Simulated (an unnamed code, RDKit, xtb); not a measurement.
# C5H5ClF2O: ranking a sample of isomers

Which of a sample of isomers of C5H5ClF2O is the most stable in the gas at 298.15 K, and what are its properties? The sample is small against all isomers, and the most stable one of this formula need not be in it.

Plan: many cheap relaxations first (GFN2-xTB), then density-functional screening, relaxation at B3LYP-D3(BJ)/def2-SVP, vibrations (at GFN2-xTB) and a final energy. The numbers are computed, not measured.

### Step 1. Possible bonding patterns

Isomers were taken from a list of plausible structures; this is a sample, not all of them. That gives 14 candidates.

Candidates are built by distance geometry, with a force field where one applies, in up to four conformers (letters a to d).

### Step 2. First filter: tight binding

All 44 starts are relaxed the same way. One of them, c848a (taken from a list of plausible isomers, embedded by distance geometry and MMFF94), in full:

start.xyz reads:

```xyz
14
c848a
C     -1.745360     0.905959     0.460956
C     -0.701332     0.115663     0.150697
C      0.450497    -1.421297    -1.265408
C      0.663607    -2.442162    -0.459811
C      1.207119    -1.193657    -2.567101
Cl     2.273600     0.291860    -2.426782
F      0.393357    -1.057716    -3.585551
F      2.023554    -2.294522    -2.850784
O     -0.550980    -0.494590    -1.026983
H     -2.529467     1.084716    -0.281234
H     -1.857061     1.369749     1.423289
H      0.086830    -0.063413     0.878960
H      1.401715    -3.153179    -0.629619
H      0.016011    -2.626780     0.441878
```

Launch:

```console
$ xtb start.xyz --gfn 2 --opt
```

Log, shortened:

```text
* xtb version 6.7.1
[...]
          :  # basis functions                  47          :
[...]
          :  # electrons                        52          :
[...]
          :  Hamiltonian                  GFN2-xTB          :
[...]
          :  net charge                          0          :
          :  unpaired electrons                  0          :
[...]
   *** convergence criteria satisfied after 14 iterations ***
[...]
   *** GEOMETRY OPTIMIZATION CONVERGED AFTER 14 ITERATIONS ***
[...]
   *** convergence criteria satisfied after 3 iterations ***
[...]
         ::                     SUMMARY                     ::
         :::::::::::::::::::::::::::::::::::::::::::::::::::::
         :: total energy             -31.274957280389 Eh    ::
         :: gradient norm              0.000650540027 Eh/a0 ::
         :: HOMO-LUMO gap              4.033144288237 eV    ::
         ::.................................................::
         :: SCC energy               -31.532280202844 Eh    ::
         :: -> isotropic ES            0.042215486967 Eh    ::
         :: -> anisotropic ES          0.001083168161 Eh    ::
         :: -> anisotropic XC         -0.004617302803 Eh    ::
         :: -> dispersion             -0.010302111283 Eh    ::
         :: repulsion energy           0.257322922456 Eh    ::
         :: add. restraining           0.000000000000 Eh    ::
         :: total charge               0.000000000000 e     ::
         :::::::::::::::::::::::::::::::::::::::::::::::::::::
[...]
        26        2.0000           -0.4096542             -11.1473 (HOMO)
        27                         -0.2614388              -7.1141 (LUMO)
[...]
     #   Z          covCN         q      C6AA      α(0)
     1   6          2.835    -0.113    30.852     9.102
     2   6          2.789     0.101    25.748     8.312
     3   6          2.876     0.122    25.323     8.249
     4   6          2.839    -0.125    31.171     9.150
     5   6          3.437     0.394    16.949     6.261
     6  17          0.975    -0.132   103.264    15.547
     7   9          0.816    -0.181    11.036     3.924
     8   9          0.816    -0.189    11.119     3.939
     9   8          1.710    -0.214    17.549     5.656
    10   1          0.926     0.073     2.050     2.239
    11   1          0.926     0.064     2.158     2.297
    12   1          0.925     0.043     2.412     2.428
    13   1          0.926     0.080     1.980     2.200
    14   1          0.926     0.076     2.017     2.221
[...]
     #   Z sym  total        # sym  WBO       # sym  WBO       # sym  WBO
 ---------------------------------------------------------------------------
     1   6      3.985 --     2      1.904    11      0.975    10      0.971
     2   6      3.916 --     1      1.904     9      1.018    12      0.955
     3   6      3.933 --     4      1.820     9      1.072     5      0.950
     4   6      3.980 --     3      1.820    13      0.971    14      0.967
                             9      0.122
     5   6      3.857 --     7      0.976     8      0.973     3      0.950
                             6      0.910
     6  17      1.056 --     5      0.910
     7   9      1.104 --     5      0.976
     8   9      1.094 --     5      0.973
     9   8      2.352 --     3      1.072     2      1.018     4      0.122
    10   1      0.995 --     1      0.971
    11   1      0.995 --     1      0.975
[...]
molecular dipole:
                 x           y           z       tot (Debye)
 q only:       -0.502      -0.121       1.331
   full:       -0.314      -0.038       1.341       3.501
molecular quadrupole (traceless):
[...]
          | TOTAL ENERGY              -31.274957280389 Eh   |
          | GRADIENT NORM               0.000650540027 Eh/α |
          | HOMO-LUMO GAP               4.033144288237 eV   |
           -------------------------------------------------
[...]
```

Hardware: 4 threads of Arm Neoverse V2, shared host.

### Step 3. Distinct minima at GFN2-xTB

44 of the 44 relaxations converged; 1 ended on a minimum already found. 43 distinct structures remain, the lowest 22 here:

```
label  start                 SMILES after     spin  energy (kcal/mol)
c580a  drawn     F[C@@H]1CC(Cl)=CO[C@H]1F  singlet                0.0
c416a  drawn        FC1=C(Cl)[C@H](F)CCO1  singlet                3.0
c580b  drawn     F[C@@H]1CC(Cl)=CO[C@H]1F  singlet                3.7
c416b  drawn        FC1=C(Cl)[C@H](F)CCO1  singlet                5.4
c671a  drawn              FC1(F)COCC=C1Cl  singlet                9.6
c887a  drawn       O=C1CC[C@@H]1C(F)(F)Cl  singlet               12.4
c887c  drawn       O=C1CC[C@@H]1C(F)(F)Cl  singlet               12.5
c887b  drawn       O=C1CC[C@@H]1C(F)(F)Cl  singlet               12.5
c410a  drawn            FC(F)OC1=C(Cl)CC1  singlet               18.2
c085c  drawn             O=C=C(CCl)CC(F)F  singlet               19.4
c085a  drawn             O=C=C(CCl)CC(F)F  singlet               19.5
c085b  drawn             O=C=C(CCl)CC(F)F  singlet               19.7
c410b  drawn            FC(F)OC1=C(Cl)CC1  singlet               19.9
c085d  drawn             O=C=C(CCl)CC(F)F  singlet               22.4
c160c  drawn           C=CC(F)(F)OC(=C)Cl  singlet               27.0
c160a  drawn           C=CC(F)(F)OC(=C)Cl  singlet               27.0
c160b  drawn           C=CC(F)(F)OC(=C)Cl  singlet               29.1
c160d  drawn           C=CC(F)(F)OC(=C)Cl  singlet               29.2
c230b  drawn            FC(F)OC(Cl)=C1CC1  singlet               29.4
c230a  drawn            FC(F)OC(Cl)=C1CC1  singlet               30.3
c178a  drawn  C=C(Cl)[C@@H]1O[C@@H]1C(F)F  singlet               30.8
c178b  drawn  C=C(Cl)[C@@H]1O[C@@H]1C(F)F  singlet               31.8
```

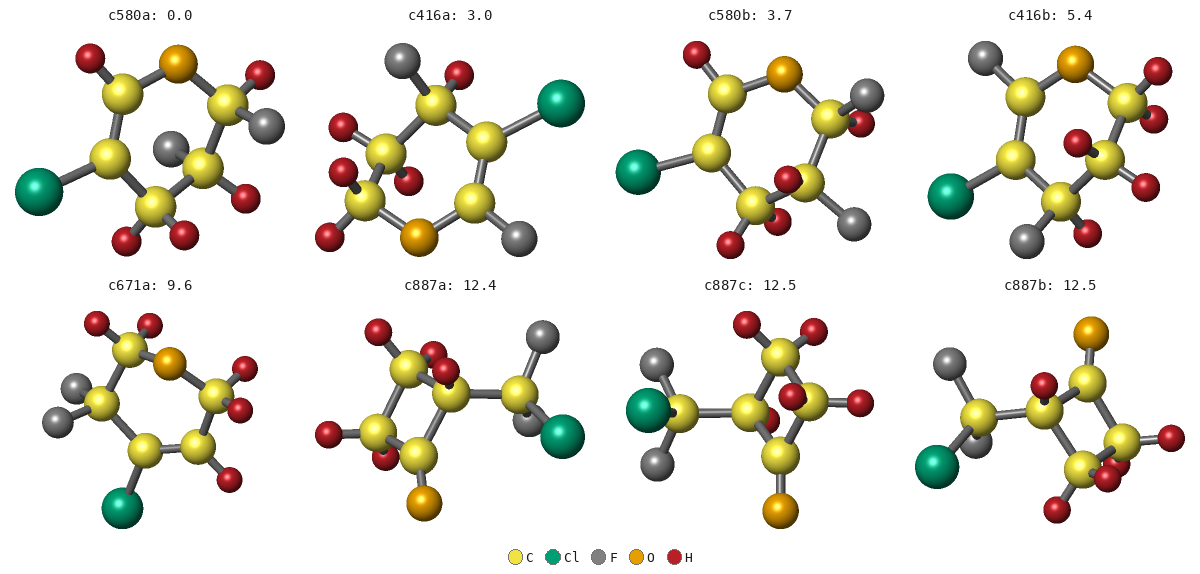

The 8 lowest minima that did not fall apart, with their GFN2-xTB energies in kcal/mol.

### Step 4. Single points on the low minima

A choice of the minima (the low ones first, few conformers of a pattern, up to a cap) and the lowest that fell apart get a single point at r2SCAN-D4/def2-SVP on the tight-binding geometry, and one at HF/STO-3G for comparison. The lowest singlets are also tried as triplets at the same geometry (label ending in t). Within 30 kcal/mol but not screened, among others: c887b, c085b, c085d, c160b, c160d. The first, c580a:

input.yaml reads:

```yaml
crystal:
  periodic: [false, false, false]
  atoms:
    - {symbol: C, position_ang: [-0.684128, 0.161486, -1.473632]}
    - {symbol: C, position_ang: [0.442442, 0.120065, -0.445756]}
    - {symbol: C, position_ang: [0.730833, 1.511524, 0.031673]}
    - {symbol: C, position_ang: [0.324449, 2.595152, -0.616894]}
    - {symbol: C, position_ang: [-0.498388, 1.355944, -2.421677]}
    - {symbol: Cl, position_ang: [1.629066, 1.652609, 1.496848]}
    - {symbol: F, position_ang: [-1.899885, 0.307399, -0.847909]}
    - {symbol: F, position_ang: [0.646027, 1.096445, -3.157369]}
    - {symbol: O, position_ang: [-0.379737, 2.569438, -1.795253]}
    - {symbol: H, position_ang: [-0.738959, -0.765306, -2.056251]}
    - {symbol: H, position_ang: [0.140027, -0.509384, 0.393281]}
    - {symbol: H, position_ang: [1.333879, -0.318816, -0.901976]}
    - {symbol: H, position_ang: [0.492264, 3.605783, -0.283874]}
    - {symbol: H, position_ang: [-1.321525, 1.441225, -3.142460]}
basis:
  gaussian: {orbitals: def2-SVP}
hamiltonian: {xc: r2scan, dispersion: d4}
scf: {lower_state_search: off}
```

Launch:

```console
$ dft run input.yaml --threads 4 --pin off --max-ram 7830MiB --events-out events.jsonl --progress --plain --runs-dir runs
```

Log, shortened:

```text
Warning: RAYON_NUM_THREADS=4 ignored (pool sized by the plan → 4); use --threads N
Functional definition: r2SCAN
  name "r2SCAN"
[...]
1714 factors; their error is unknown
[...]
mean field -25248.45229426 eV, -927.8635077983 hartree, gradient 7.3e-6 eV, S^2 0.000000; 0 other end points of the search recorded, 0 dependent functions left out
reference -25248.45230287 eV, -927.8635081147 hartree; 39, 39 occupied and 116, 116 virtual orbitals, 1714 factors
Total energy: -25248.55613639 eV, -927.8673239263 hartree
Checks for a lower state left out: stability, starts, cluster_reference, orbital_swaps, neighbouring_geometries, increment
```

Run time: 2 s. Hardware: 4 threads of Arm Neoverse V2, shared host; peak memory 0.21 GiB.

Relative energies in kcal/mol, each column from its lowest structure that stays in one piece:

```
 label                    SMILES     spin  GFN2-xTB  HF/STO-3G  r2SCAN-D4/def2-SVP
 c887c    O=C1CC[C@@H]1C(F)(F)Cl  singlet      12.5        6.0                 0.0
 c887a    O=C1CC[C@@H]1C(F)(F)Cl  singlet      12.4        5.9                 0.1
 c580a  F[C@@H]1CC(Cl)=CO[C@H]1F  singlet       0.0        5.3                 1.7
 c416a     FC1=C(Cl)[C@H](F)CCO1  singlet       3.0        0.0                 2.7
 c085a          O=C=C(CCl)CC(F)F  singlet      19.5       33.0                 3.8
 c085c          O=C=C(CCl)CC(F)F  singlet      19.4       33.7                 4.1
 c580b  F[C@@H]1CC(Cl)=CO[C@H]1F  singlet       3.7        6.8                 5.2
 c671a           FC1(F)COCC=C1Cl  singlet       9.6        6.8                 5.5
 c416b     FC1=C(Cl)[C@H](F)CCO1  singlet       5.4        1.3                 5.6
 c410a         FC(F)OC1=C(Cl)CC1  singlet      18.2       25.6                18.0
 c160c        C=CC(F)(F)OC(=C)Cl  singlet      27.0       48.1                18.6
 c160a        C=CC(F)(F)OC(=C)Cl  singlet      27.0       47.6                18.9
 c410b         FC(F)OC1=C(Cl)CC1  singlet      19.9       27.6                19.5
 c230b         FC(F)OC(Cl)=C1CC1  singlet      29.4       49.6                30.8
c887ct    O=C1CC[C@@H]1C(F)(F)Cl  triplet         –          –                81.1
c580at  F[C@@H]1CC(Cl)=CO[C@H]1F  triplet         –          –                92.5
```

Measured from c887c, GFN2-xTB misplaces c580a by 14 kcal/mol against r2SCAN-D4/def2-SVP, so minima dropped on its energies alone could hide the lowest isomer.

### Step 5. Third filter: density-functional geometries

6 candidates are relaxed at B3LYP-D3(BJ)/def2-SVP (chosen among the lowest in one piece, one conformer a pattern). The first, c887c:

input.yaml reads:

```yaml
crystal:
  periodic: [false, false, false]
  atoms:
    - symbol: C
      position_ang: [-1.628314, -1.035276, 0.171217]
    - symbol: C
      position_ang: [-0.961324, -0.114889, 1.162261]
    - symbol: C
      position_ang: [0.271585, -0.045150, 0.242504]
    - symbol: C
      position_ang: [-0.418728, -0.975004, -0.776882]
    - symbol: C
      position_ang: [-0.703905, -0.364343, -2.131796]
    - symbol: Cl
      position_ang: [-1.675821, 1.134120, -1.994397]
    - symbol: F
      position_ang: [0.440152, -0.054721, -2.778191]
    - symbol: F
      position_ang: [-1.358460, -1.213774, -2.936998]
    - symbol: O
      position_ang: [-2.668711, -1.608516, 0.116994]
    - symbol: H
      position_ang: [-0.804114, -0.563775, 2.141027]
    - symbol: H
      position_ang: [-1.494802, 0.823881, 1.297320]
    - symbol: H
      position_ang: [0.485582, 0.945917, -0.148613]
    - symbol: H
      position_ang: [1.178676, -0.464835, 0.668340]
    - symbol: H
      position_ang: [0.063841, -1.941280, -0.943133]
basis:
  gaussian:
    orbitals: def2-SVP
hamiltonian:
  xc: {name: B3LYP}
  dispersion: d3bj
scf:
  lower_state_search: "off"
relax:
  f_tol: 0.006
```

Launch:

```console
$ dft run input.yaml --threads 4 --pin off --max-ram 7830MiB --events-out events.jsonl --progress --plain --runs-dir runs
```

Log, shortened:

```text
Warning: RAYON_NUM_THREADS=4 ignored (pool sized by the plan → 4); use --threads N
[...]
Functional definition: B3LYP
  name "B3LYP"
[...]
1707 factors; integrals over basis functions are off by at most 2.5e-4 eV
[...]
mean field -25255.82861245 eV, -928.1345824922 hartree, gradient 3.3e-6 eV, S^2 0.000000; 0 other end points of the search recorded, 0 dependent functions left out
[...]
reference -25255.82884339 eV, -928.1345909788 hartree; 39, 39 occupied and 116, 116 virtual orbitals, 1707 factors
relax step   1: F+E_penalty+E_count = -25256.49942085 eV  Δ(F+E_penalty+E_count) = +0.000e0 eV  max|allowed force component| = 5.444e-1 eV/Å  Δτ_max = 0.0000 Å  (17 SCF iters, accepted)
[...]
relax step   7: F+E_penalty+E_count = -25256.54905608 eV  Δ(F+E_penalty+E_count) = -3.585e-5 eV  max|allowed force component| = 9.760e-3 eV/Å  Δτ_max = 0.0054 Å  (15 SCF iters, accepted)
[...]
Atom 5 at    -1.623430     1.185376    -2.064642 Å, force     0.000826    -0.001363     0.000329 eV/Å
Atom 6 at     0.454260    -0.114305    -2.815190 Å, force     0.000667     0.000631    -0.000016 eV/Å
Atom 7 at    -1.404303    -1.225718    -2.911066 Å, force    -0.001054    -0.000524    -0.000227 eV/Å
Atom 8 at    -2.662456    -1.650704     0.130099 Å, force     0.001175     0.001247     0.000340 eV/Å
Atom 9 at    -0.806142    -0.586932     2.180357 Å, force     0.000375    -0.000038     0.000436 eV/Å
Atom 10 at    -1.520070     0.815999     1.332774 Å, force    -0.000286     0.000148     0.000540 eV/Å
Atom 11 at     0.482683     0.984075    -0.115908 Å, force     0.000419    -0.000036    -0.000052 eV/Å
Atom 12 at     1.193440    -0.460485     0.659642 Å, force    -0.000392    -0.000730     0.000370 eV/Å
Atom 13 at     0.060783    -1.918246    -0.961583 Å, force     0.000337     0.000582    -0.001796 eV/Å
Dipole moment:     0.504484     0.137927     0.414328 e Å
Checks for a lower state left out: stability, starts, cluster_reference, orbital_swaps, neighbouring_geometries, increment
```

Run time: 20 s. Hardware: 4 threads of Arm Neoverse V2, shared host; peak memory 0.43 GiB.

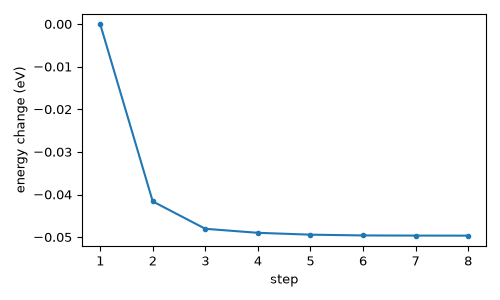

Energy along the run, all evaluated steps.

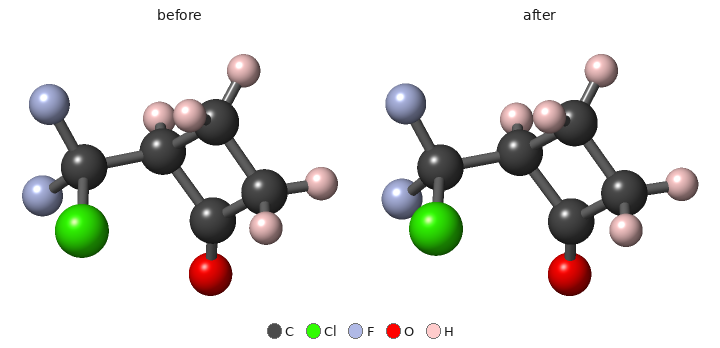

Before and after, at one scale.

After the run. Bond lengths: C1–C2 1.529 Å, C2–C3 1.557 Å, C1–C4 1.553 Å, C3–C4 1.554 Å, C4–C5 1.512 Å, C5–Cl6 1.808 Å, C5–F7 1.346 Å, C5–F8 1.339 Å, C1–O9 1.194 Å, C2–H10 1.101 Å, C2–H11 1.102 Å, C3–H12 1.097 Å, C3–H13 1.097 Å, C4–H14 1.103 Å. Some angles: C1–C2–C3 88.9°, C2–C1–C4 92.0°, C2–C1–O9 134.9°, C4–C1–O9 133.1°, C2–C3–C4 90.9°, C1–C4–C3 88.2°, C1–C4–C5 116.8°, C3–C4–C5 117.9°, C4–C5–Cl6 111.6°, C4–C5–F7 110.7°.

### Step 6. Ranking at B3LYP-D3(BJ)/def2-SVP

```
label     spin  r2SCAN-D4/def2-SVP (kcal/mol)  B3LYP-D3(BJ)/def2-SVP, relaxed (kcal/mol)  time
c887c  singlet                            0.0                                        0.0  20 s
c580a  singlet                            1.7                                        0.1  15 s
c085a  singlet                            3.8                                        1.1  19 s
c416a  singlet                            2.7                                        1.8  19 s
c671a  singlet                            5.5                                        4.2  20 s
c410a  singlet                           18.0                                       17.1  23 s
```

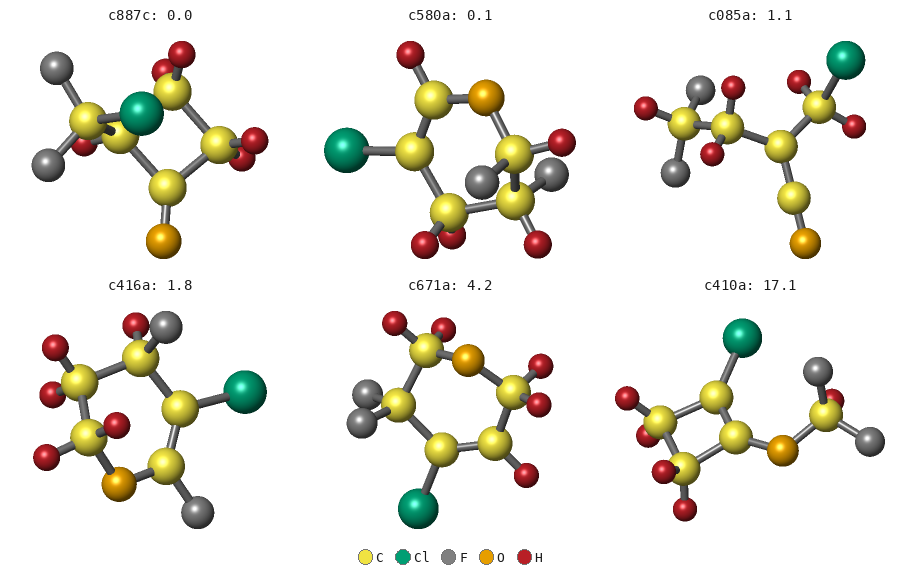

The relaxed structures, with energies at B3LYP-D3(BJ)/def2-SVP in kcal/mol.

### Step 7. Harmonic analysis of the finalists

The lowest few in one piece go on as finalists (c410a drops out). In this search the thermal terms come from GFN2-xTB at its own nearest minimum. The first, c887c:

start.xyz reads:

```xyz
14
c887c
C     -1.633713    -1.046974     0.173079
C     -0.964225    -0.124732     1.193187
C      0.271280    -0.027991     0.251146
C     -0.424324    -0.941893    -0.796038
C     -0.698126    -0.365114    -2.166206
Cl    -1.623430     1.185376    -2.064642
F      0.454260    -0.114305    -2.815190
F     -1.404303    -1.225718    -2.911066
O     -2.662456    -1.650704     0.130099
H     -0.806142    -0.586932     2.180357
H     -1.520070     0.815999     1.332774
H      0.482683     0.984075    -0.115908
H      1.193440    -0.460485     0.659642
H      0.060783    -1.918246    -0.961583
```

Launch:

```console
$ xtb start.xyz --gfn 2 --ohess tight
```

Log, shortened:

```text
* xtb version 6.7.1
[...]
          :  # basis functions                  47          :
[...]
          :  # electrons                        52          :
[...]
          :  Hamiltonian                  GFN2-xTB          :
[...]
          :  net charge                          0          :
          :  unpaired electrons                  0          :
[...]
   *** convergence criteria satisfied after 14 iterations ***
[...]
   *** GEOMETRY OPTIMIZATION CONVERGED AFTER 10 ITERATIONS ***
[...]
   *** convergence criteria satisfied after 3 iterations ***
[...]
         ::                     SUMMARY                     ::
         :::::::::::::::::::::::::::::::::::::::::::::::::::::
         :: total energy             -31.315088248993 Eh    ::
         :: gradient norm              0.000119050032 Eh/a0 ::
         :: HOMO-LUMO gap              3.881815795525 eV    ::
         ::.................................................::
         :: SCC energy               -31.535160202341 Eh    ::
         :: -> isotropic ES            0.053613692351 Eh    ::
         :: -> anisotropic ES         -0.001195510212 Eh    ::
         :: -> anisotropic XC         -0.006184413434 Eh    ::
         :: -> dispersion             -0.011061013379 Eh    ::
         :: repulsion energy           0.220071953348 Eh    ::
         :: add. restraining           0.000000000000 Eh    ::
         :: total charge              -0.000000000000 e     ::
         :::::::::::::::::::::::::::::::::::::::::::::::::::::
[...]
        26        2.0000           -0.4272537             -11.6262 (HOMO)
        27                         -0.2845998              -7.7444 (LUMO)
[...]
molecular dipole:
                 x           y           z       tot (Debye)
 q only:        0.985       0.201       1.298
   full:        0.969       0.362       1.174       3.977
molecular quadrupole (traceless):
[...]
          | TOTAL ENERGY              -31.315088249050 Eh   |
          | TOTAL ENTHALPY            -31.213544342420 Eh   |
          | TOTAL FREE ENERGY         -31.257849771884 Eh   |
          | GRADIENT NORM               0.000118946073 Eh/α |
[...]
```

### Step 8. Zero-point energy and free-energy terms

As xtb prints them, at 298.15 K, with its own treatment of low modes:

```
label                    SMILES     spin  lowest mode (cm⁻¹)  zero-point (kcal/mol)  G − E (kcal/mol)
c887c    O=C1CC[C@@H]1C(F)(F)Cl  singlet                  43                   57.6              35.9
c580a  F[C@@H]1CC(Cl)=CO[C@H]1F  singlet                  67                   58.5              37.4
c085a          O=C=C(CCl)CC(F)F  singlet                  33                   57.3              34.4
c416a     FC1=C(Cl)[C@H](F)CCO1  singlet                  74                   58.9              37.8
c671a           FC1(F)COCC=C1Cl  singlet                  54                   58.0              37.0
```

(Part 1 of 2 ends here.)
